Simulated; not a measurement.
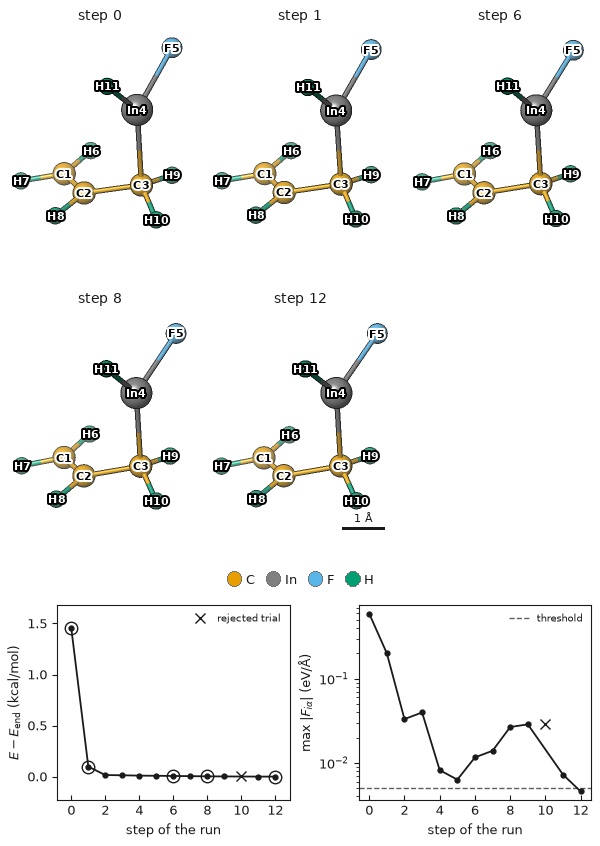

Frames of a relaxation of C₃H₆FIn, marked on the history of the run. Style: ball-and-stick. Shown from a free direction.

The start comes from PBE-D4/def2-SVP.

Method: RKS PBE0-D4/def2-TZVP.

Input file:
```yaml
crystal:
  periodic: [false, false, false]
  atoms:
    - {symbol: C, position_ang: [-1.436586, 0.799851, -0.869099]}
    - {symbol: C, position_ang: [-0.578357, -0.244463, -0.873356]}
    - {symbol: C, position_ang: [0.872943, -0.189777, -0.540799]}
    - {symbol: In, position_ang: [0.980938, -0.647270, 1.604704]}
    - {symbol: F, position_ang: [1.327570, 1.051355, 2.594365]}
    - {symbol: H, position_ang: [-1.099672, 1.823521, -0.633748]}
    - {symbol: H, position_ang: [-2.501252, 0.662934, -1.110430]}
    - {symbol: H, position_ang: [-0.981734, -1.246173, -1.116038]}
    - {symbol: H, position_ang: [1.310572, 0.822240, -0.639335]}
    - {symbol: H, position_ang: [1.480378, -0.928797, -1.096597]}
    - {symbol: H, position_ang: [0.690699, -1.960322, 2.700935]}
basis:
  gaussian: {orbitals: def2-TZVP}
hamiltonian: {xc: pbe0, dispersion: d4}
relax: {f_tol: 0.005, max_steps: 150}
```

Command:
```bash
dft run in.yaml --threads 4 --pin off --events-out ev --progress --plain --max-ram 10444MiB
```

What happens along the run?

Answer. F5 moves most after the best rigid fit: 0.17 Å. Largest moves by element: F 0.17 Å, H 0.08 Å, C 0.05 Å, In 0.02 Å. Some distances before and after: C3–In4 2.196 → 2.155 Å, In4–H11 1.735 → 1.706 Å, In4–F5 1.996 → 1.969 Å, C1–C2 1.352 → 1.332 Å. Over 11 accepted moves (12 points after the start) the energy falls by 1.45 kcal/mol. The largest force component goes from 0.6 to 0.0046 eV/Å. The line search rejected the trial step at point 10 of the run, counted from 0. From step 0 to 1: H11 moves most (0.05 Å), energy −1.35 kcal/mol. From step 1 to 6: F5 moves most (0.06 Å), energy −0.09 kcal/mol. From step 6 to 8: F5 moves most (0.08 Å), energy 0.00 kcal/mol. From step 8 to 12: F5 moves most (0.04 Å), energy 0.00 kcal/mol.

| step | E − E(0), kcal/mol | largest force component, eV/Å | note |
| --- | --- | --- | --- |
| 0 | 0.00 | 0.5957 |  |
| 1 | -1.35 | 0.2008 |  |
| 2 | -1.44 | 0.0332 |  |
| 3 | -1.44 | 0.0398 |  |
| 4 | -1.44 | 0.0082 |  |
| 5 | -1.44 | 0.0063 |  |
| 6 | -1.44 | 0.0116 |  |
| 7 | -1.45 | 0.0139 |  |
| 8 | -1.45 | 0.0267 |  |
| 9 | -1.45 | 0.0287 |  |
| 10 | -1.45 | 0.0292 | rejected |
| 11 | -1.45 | 0.0072 |  |
| 12 | -1.45 | 0.0046 |  |

Cost: the PBE0-D4/def2-TZVP relaxation behind this (11 atoms in its input) took 44 s of wall time on 4 threads of Arm Neoverse V2. The host was shared with other jobs. The program was a development build.
